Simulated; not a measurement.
# Breaking a chain at one bond: linear Cu chain

Runs of a linear Cu chain, by PBE; each point is a run of its own. Both spins are treated alike. The vertical scale is logarithmic.

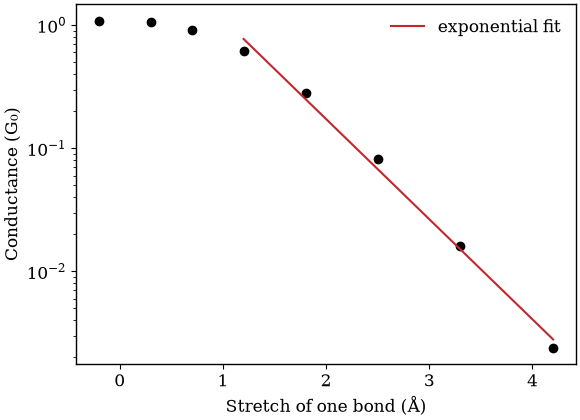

With the bond near its usual length the chain conducts 1.09 G₀; stretched by 4.2 Å it has 0.0024 G₀ left. Beyond 0.9 Å of stretch the conductance falls by a factor e for every 0.53 Å, which is a decay of β = 1.87 per Å. Single conductances are uncertain: the largest of the program's own error estimates, for the leads' distance from neutral, reaches 30 %, and others add to it.

Values given without a source come from calculations.

Wall times in the study that this comes from, which may hold more runs than are used here (SCF, transmission and DOS, PBE, Cu, 12 atoms, cutoff 420 eV), all on 4 threads of Intel Xeon Platinum 8259CL at 2.50GHz (Skylake/Cascade Lake), shared host:

| k-mesh | runs | wall time |
| --- | --- | --- |
| 1×1×5 | 5 | 45 to 52 s each |
| 1×1×4 | 3 | 58 to 65 s each |
